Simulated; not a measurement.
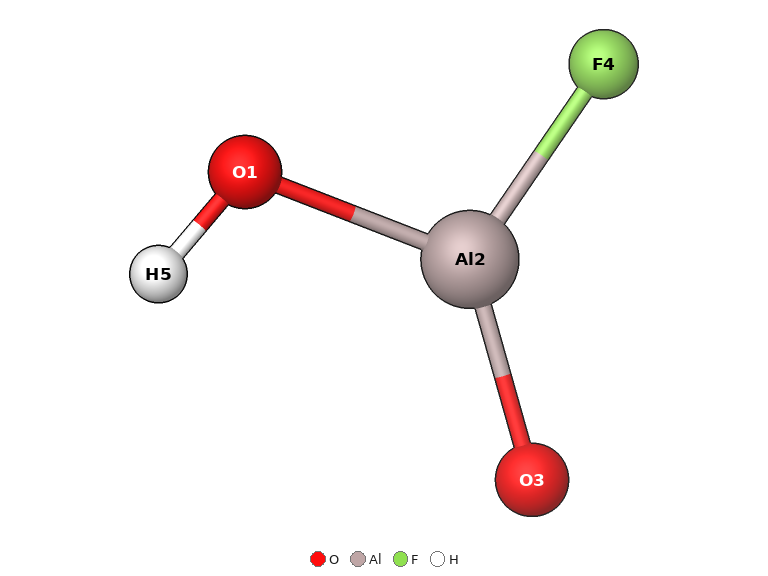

Numbered structure. The species has charge −1 and is a spin singlet. The computed structure is the end point of a PBE0-D4/def2-TZVPD optimisation. No frequency run is at hand to confirm it as a minimum.

Which atoms are bonded, and how long are the bonds?

| bond | length (Å) |
| --- | --- |
| O1–Al2 | 1.751 |
| O1–H5 | 0.959 |
| Al2–O3 | 1.633 |
| Al2–F4 | 1.692 |

The PBE0-D4/def2-TZVPD run behind this (5 atoms in its input) took 27 s on 2 threads of Arm Neoverse V1. The host was shared with other jobs. The program was a development build.
